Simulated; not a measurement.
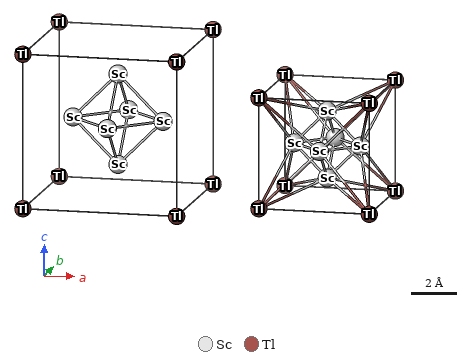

Two geometries of solid Sc6Tl (a generated structure, set up in Pm-3m) (coarse preliminary run), drawn at one scale. One is the start of a relaxation, the other its converged end. Style: ball-and-stick. Shown: the cell of the calculation, slightly off an axis.

Computed with an electronic-structure code, DFT PBE, scalar-relativistic, plane waves, PAW. Set-up: plane-wave cutoff 420 eV; k-point mesh 4 × 4 × 4; occupations gaussian; smearing width 0.1 eV; no spin polarisation; cell and atoms relaxed; force threshold 0.04 eV/Å; at most 70 steps.

Question: Which one is relaxed?

Answer: The left one is the relaxed one. The largest moves relative to the cell, 0.061 Å, are those of Sc atoms. Tl stays in place. Cell: a = b = c 5.132 → 7.148 Å (+39.3 %). Volume +170.2 %. Among the contacts that change: Sc–Tl 3.769 → 5.267 Å, Sc–Sc 3.092 → 4.185 Å, Sc–Sc 2.040 → 2.963 Å, Sc–Sc 2.186 → 2.959 Å. Near contacts open: Sc–Tl (3.77 → 5.27 Å). The space group stays Pm-3m (No. 221). The energy falls by 13.791 eV per cell of the calculation in 11 accepted moves (13 points after the start). Largest force component: 5 eV/Å at the start, 0.00081 eV/Å at the end. Pressure: 38.21 GPa at the start and 0.27 GPa at the end. The SCF was repeated twice at an unchanged geometry on a basis and grid sized afresh for the cell, which shifted the energy by 0.709 eV per cell of the calculation at most. The run took 87 s on 1 thread of Intel(R) Xeon(R) Platinum 8488C (Sapphire Rapids) (shared host), peak memory 0.7 GiB.
